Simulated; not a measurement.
**C2H6Si: single point in a Gaussian basis from a Python script**

The task is a single point in a Gaussian basis, for C2H6Si.

Program: an electronic-structure code through its Python package. Level of theory: PBE/cc-pVTZ. These are calculated values, not measurements.

## Step 1: The structure

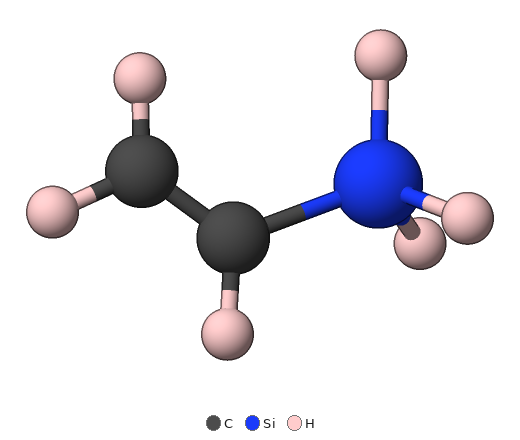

The starting structure, viewed from a chosen angle; carbon dark grey, silicon blue, hydrogen pink.

The script holds or builds the structure itself.

## Step 2: The script

File c2h6si.py:

```python
"""Electronic structure of the C2H6Si molecule."""

import dft as az
import numpy as np

geometry_ang = [
    ("C", (-0.7026, 0.8364, -1.0511)),
    ("C", (-0.0918, 0.6664, 0.0808)),
    ("Si", (0.5143, -0.936, 0.6805)),
    ("H", (-0.9072, 0.0918, -1.7653)),
    ("H", (-1.0825, 1.873, -1.3486)),
    ("H", (0.1168, 1.5182, 0.7442)),
    ("H", (2.0453, -0.8573, 0.8708)),
    ("H", (0.2645, -2.0039, -0.2758)),
    ("H", (-0.0683, -1.235, 2.0474)),
]
geometry = az.Crystal.molecule()
for symbol, xyz in geometry_ang:
    geometry = geometry.atom(symbol, xyz)

setup = geometry.calculation().basis(gaussian="cc-pVTZ").functional("PBE").forces()
summary = setup.session().plan(threads=1).execute().report

print("reference energy %16.6f eV" % summary["reference_energy_ev"])
print("total energy     %16.6f eV" % summary["free_energy_ev"])
print("occupied (up, down):", summary["n_occupied"], " virtual:", summary["n_virtual"], " frozen:", summary["n_frozen"])

symbols = [site.symbol for site in geometry.cartesian_sites]
forces = np.array(summary["forces_ev_ang"])
print("largest force", round(float(np.linalg.norm(forces, axis=1).max()), 4), "eV/A, rms", round(float(np.sqrt((forces ** 2).mean())), 4))

charges = summary["charge_distribution"]
print("dipole moment", round(4.803205 * float(np.linalg.norm(charges["dipole_moment_e_ang"])), 3), "D")
print("Mulliken:", [(s, round(q, 3)) for s, q in zip(symbols, charges["mulliken_charges_e"])])
```

## Step 3: Running it

Run with:

```bash
> python c2h6si.py
```

Standard output:

```text
reference energy    -10042.069152 eV
total energy        -10042.069152 eV
occupied (up, down): [16, 16]  virtual: [162, 162]  frozen: 0
largest force 3.8526 eV/A, rms 1.0174
dipole moment 0.891 D
Mulliken: [('C', -0.214), ('C', -0.163), ('Si', 0.179), ('H', 0.13), ('H', 0.091), ('H', 0.102), ('H', -0.055), ('H', -0.024), ('H', -0.045)]
```

Wall time 2.2 s (1 thread of Intel Xeon Gold 6455B (Sapphire Rapids), shared host); peak memory 0.25 GiB.

Lines on the test bed's own set-up are left out of the output.

## Step 4: The run's own record

From the engine's report, whether the script printed it or not:

```tsv
item	value
SCF cycles in all	16
orbitals	178
total energy (eV)	-10042.06915
```

## Step 5: The same input on the command line

Run from a file, the same calculation prints its log.

File input.yaml:

```yaml
crystal:
  periodic: [false, false, false]
  atoms:
    - { symbol: C, position_ang: [-0.7026, 0.8364, -1.0511] }
    - { symbol: C, position_ang: [-0.0918, 0.6664, 0.0808] }
    - { symbol: Si, position_ang: [0.5143, -0.936, 0.6805] }
    - { symbol: H, position_ang: [-0.9072, 0.0918, -1.7653] }
    - { symbol: H, position_ang: [-1.0825, 1.873, -1.3486] }
    - { symbol: H, position_ang: [0.1168, 1.5182, 0.7442] }
    - { symbol: H, position_ang: [2.0453, -0.8573, 0.8708] }
    - { symbol: H, position_ang: [0.2645, -2.0039, -0.2758] }
    - { symbol: H, position_ang: [-0.0683, -1.235, 2.0474] }
basis:
  gaussian: { orbitals: cc-pVTZ }
hamiltonian:
  xc: pbe
output:
  forces: true
```

Run with:

```bash
> dft run input.yaml --threads 1 --pin off --max-ram 4096MiB --backend cpu --events-out ev --progress --plain --runs-dir out
```

Standard output:

```text
Warning: RAYON_NUM_THREADS=1 ignored (pool sized by the plan → 1); use --threads N
Engine: dft, x86_64-unknown-linux-gnu
Functional definition: PBE
  parameter kappa = 0.804
  parameter beta = 0.06672455060314922
  exchange = pbe_x(kappa = kappa, mu = beta*pi^2/3)
  correlation = pbe_c(beta = beta)
963 factors; their error is unknown
mean field evaluation 1: about -10033.4713 eV, gradient 5.9e1 eV
mean field evaluation 2: about -10018.2548 eV, gradient 9.2e1 eV
mean field evaluation 4: about -10042.0659 eV, gradient 2.8e0 eV
mean field evaluation 8: about -10042.0690 eV, gradient 2.4e-1 eV
mean field evaluation 16: about -10042.0691 eV, gradient 1.6e-5 eV
mean field -10042.06911289 eV, -369.0392331398 hartree, gradient 1.6e-5 eV, S^2 0.000000; 0 other end points of the search recorded, 0 dependent functions left out
the calculation of the forces begins
reference -10042.06915197 eV, -369.0392345761 hartree; 16, 16 occupied and 162, 162 virtual orbitals, 963 factors
Total energy: -10042.06915197 eV, -369.0392345761 hartree
Atom 0 at    -0.702600     0.836400    -1.051100 Å, force    -1.505312     3.196322    -1.536269 eV/Å
Atom 1 at    -0.091800     0.666400     0.080800 Å, force     0.964449     0.307512     1.845318 eV/Å
Atom 2 at     0.514300    -0.936000     0.680500 Å, force     1.375071    -0.418299     1.209957 eV/Å
Atom 3 at    -0.907200     0.091800    -1.765300 Å, force    -0.248787    -1.250670    -0.839584 eV/Å
Atom 4 at    -1.082500     1.873000    -1.348600 Å, force     0.472397    -1.168078     0.227792 eV/Å
Atom 5 at     0.116800     1.518200     0.744200 Å, force    -0.219399     0.044308    -0.160134 eV/Å
Atom 6 at     2.045300    -0.857300     0.870800 Å, force    -0.606061    -0.054701    -0.017490 eV/Å
Atom 7 at     0.264500    -2.003900    -0.275800 Å, force    -0.282276    -0.598054    -0.467796 eV/Å
Atom 8 at    -0.068300    -1.235000     2.047400 Å, force     0.049917    -0.058340    -0.261794 eV/Å
Dipole moment:    -0.100994     0.125820    -0.091358 e Å
```

Wall time 2 s (1 thread of Intel Xeon Gold 6455B (Sapphire Rapids), shared host); peak memory 0.18 GiB.

Script and command line differ by 0.000 meV in the energy.

## Step 6: Results

```
     quantity           value
 total energy  -10042.0692 eV
largest force      3.853 eV/Å
dipole moment          0.89 D
```

In words: Forces reach 3.85 eV/Å, so the atoms aren't at rest. The geometry is a force-field or estimated start, not a minimum of this method, and the basis set is short of its limit.
